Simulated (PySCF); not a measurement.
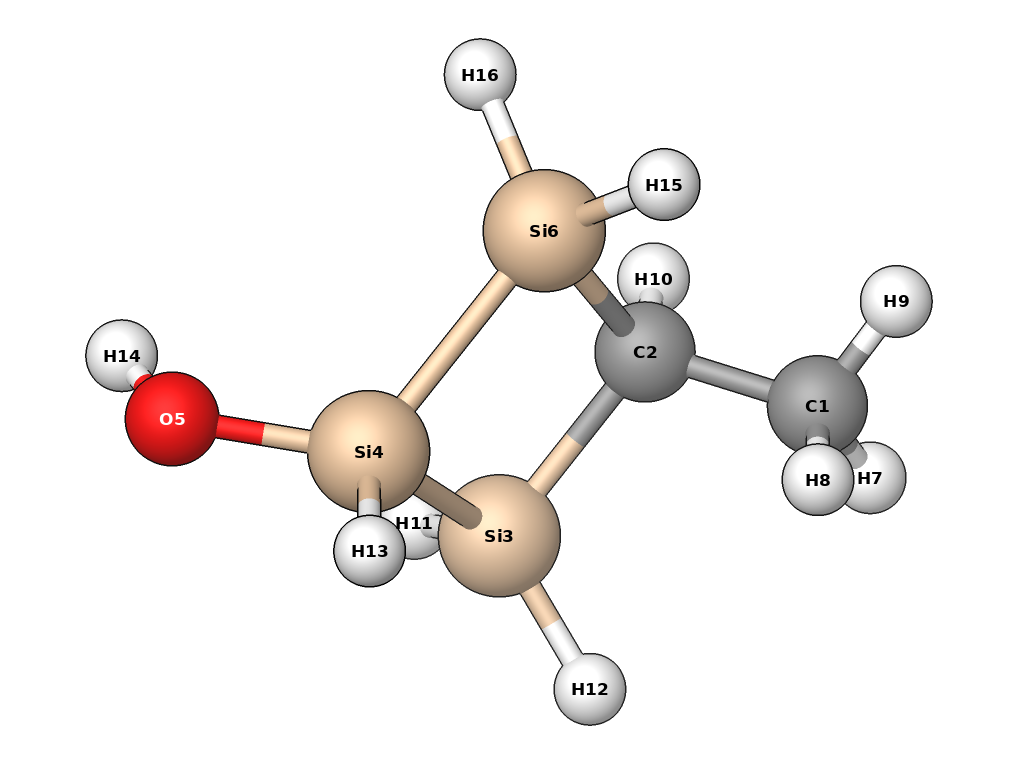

The geometry was computed by an optimisation with GFN2-xTB. No frequency run is at hand to confirm it as a minimum. Method: B3LYP/pcJ-1 indirect spin-spin coupling, non-relativistic, gas phase (PySCF 2.14.0). Isotopes: 13C, 1H, 17O, 29Si.

Give the spin–spin coupling constants of these pairs, with the number of bonds between them: C2/Si6, Si3/H12, Si4/Si6, Si3/H15.

```json
{"pair": "C2, Si6", "bonds apart": "1", "J (Hz)": "−36.8"}
{"pair": "Si3, H12", "bonds apart": "1", "J (Hz)": "−204.2"}
{"pair": "Si4, Si6", "bonds apart": "1", "J (Hz)": "65.5"}
{"pair": "Si3, H15", "bonds apart": "3", "J (Hz)": "−15.5"}
```

The geometry is semi-empirical. Around Si such bond lengths and angles can be off by a tenth of an ångström or more and by several degrees, and values that hang on the shape move with them.

The B3LYP/pcJ-1 indirect spin-spin coupling run behind this (16 atoms in its input) took 2 min of wall time on one thread of Arm Neoverse V1, with a peak memory of 1.2 GiB. The host was shared with other jobs, which can slow a run.
